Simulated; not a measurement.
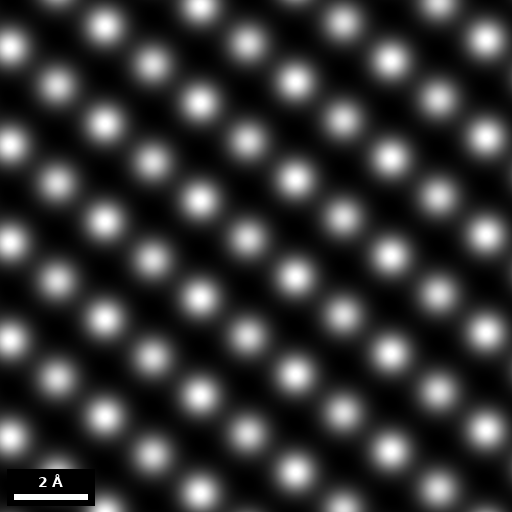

iDPC-like image of TaSb (P4/mmm, No. 123) along [111]. Simulated as the projected potential of neutral atoms (B = 0.5 Å²) blurred by a 0.63 Å probe, the thin-sample limit of integrated differential phase contrast. Atomic positions: the end point of a relaxation with the program, DFT PBE, scalar-relativistic, plane waves, PAW; the starting structure was generated, so it need not be a known form of this composition.

> Interpret the image.

The columns repeat on a centred rectangular net of 3.34 × 4.16 Å (plane group c2mm). The brightest columns hold 1 Ta per repeat; in falling brightness follow 1 Sb (about 85 %). Brightness is counted from the darkest point of the image. The closest visible columns (Ta and Sb) are 1.67 Å apart in projection. Along the beam the structure repeats every 6.99 Å (by the cell; the image doesn't show it).

| column | atoms along the beam per repeat | peak brightness |
| --- | --- | --- |
| Ta | 1 Ta | 100 % |
| Sb | 1 Sb | 85 % |

The PBE cell relaxation behind this (2 atoms in its input) took 37 s on one thread (processor not recorded). The program was a development build.
